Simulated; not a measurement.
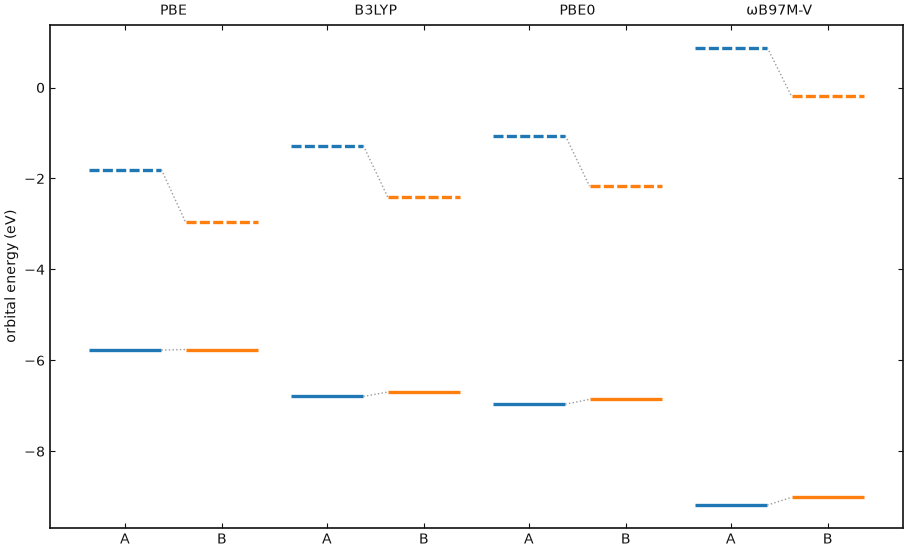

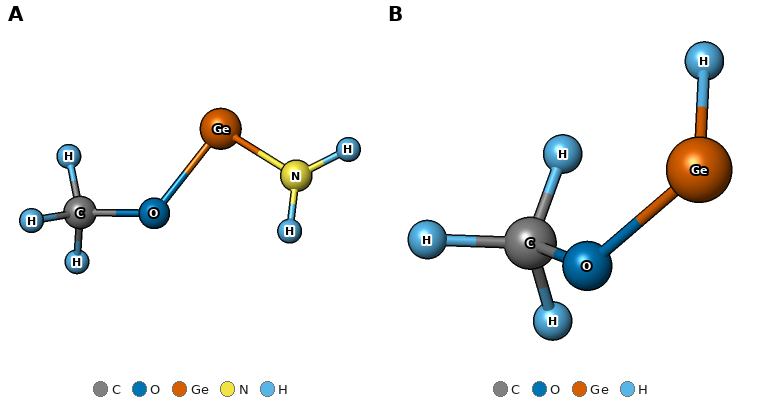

One change: A, CH₅GeNO (SMILES C[O][Ge][NH2]), becomes B, CH₄GeO (SMILES C[O][GeH]). NH₂ on Ge is replaced by H. HOMO (solid) and LUMO (dashed) computed in def2-TZVPP at PBE0-D4/def2-TZVP geometries, both minima by their frequencies, gas phase. Empty levels above zero depend strongly on the basis.

> What does the change do to HOMO and LUMO?

PBE: the HOMO hardly moves, the LUMO falls by 1.16 eV, and the separation goes from 3.97 to 2.80 eV. B3LYP: the HOMO rises by 0.10 eV, the LUMO falls by 1.13 eV, and the separation goes from 5.52 to 4.29 eV. PBE0: the HOMO rises by 0.11 eV, the LUMO falls by 1.11 eV, and the separation goes from 5.91 to 4.69 eV. ωB97M-V: the HOMO rises by 0.17 eV, the LUMO falls by 1.07 eV, and the separation goes from 10.06 to 8.82 eV.

> Do the functionals agree on the effect?

They agree on the direction for both levels; the HOMO shift lies between 0.01 and 0.17 eV and the LUMO shift between −1.16 and −1.07 eV, while the separations themselves differ by up to 6.1 eV between functionals.

Known limits of this run: one conformer of each flexible molecule.
